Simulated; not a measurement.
## Single-point calculation of CsI

The run: single-point calculation of CsI, SMILES [I][Cs]. Method and program: SVWN5/x2c-SVPall, RKS, sfX2C.

A bond length was changed on purpose from its optimised value.

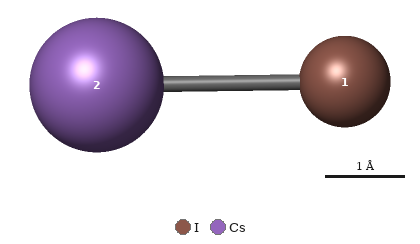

Fig. 1: The input geometry (ball-and-stick view, seen at a tilt; atoms are numbered from 1 in the order of the input). Sticks mark near contacts. Bond lengths as drawn: Cs–I 3.15 Å.

### The input
```yaml
crystal:
  periodic: [false, false, false]
  atoms:
    - {symbol: I, position_ang: [0.000000, 0.000000, 0.165792]}
    - {symbol: Cs, position_ang: [0.000000, 0.000000, 3.315192]}
basis:
  gaussian:
    orbitals: x2c-SVPall.json
hamiltonian:
  xc: {name: SVWN5}
```

Machine: 1 thread of Arm Neoverse V2, 24 GiB of memory available, shared host.

Launch command:
```bash
dft run in.yaml --threads 1 --pin off --max-ram 2610MiB --events-out events.jsonl --progress --plain --runs-dir runs
```

### The program's output
```
Functional definition: SVWN5
  name "SVWN5"
  exchange = slater_x
  correlation = vwn5_c
983 factors; their error is unknown
mean field evaluation 1: about -405115.9686 eV, gradient 1.7e1 eV
mean field evaluation 2: about -405111.9256 eV, gradient 3.6e1 eV
mean field evaluation 4: about -405117.1843 eV, gradient 1.9e0 eV
mean field evaluation 8: about -405117.1618 eV, gradient 3.4e-3 eV
mean field -405117.16176681 eV, -14887.7810966555 hartree, gradient 1.8e-5 eV, S^2 0.000000; 0 other end points of the search recorded, 0 dependent functions left out
reference -405117.16182398 eV, -14887.7810987564 hartree; 54, 54 occupied and 36, 36 virtual orbitals, 983 factors
Total energy: -405117.16182398 eV, -14887.7810987564 hartree
Relativity: scalar
```

### Results in brief

```csv
quantity,value
outcome,converged
total energy,−14887.781099 hartree
basis functions,90
SCF solution under orbital rotations,stable
wall time,1.5 s
peak memory,0.14 GiB
```
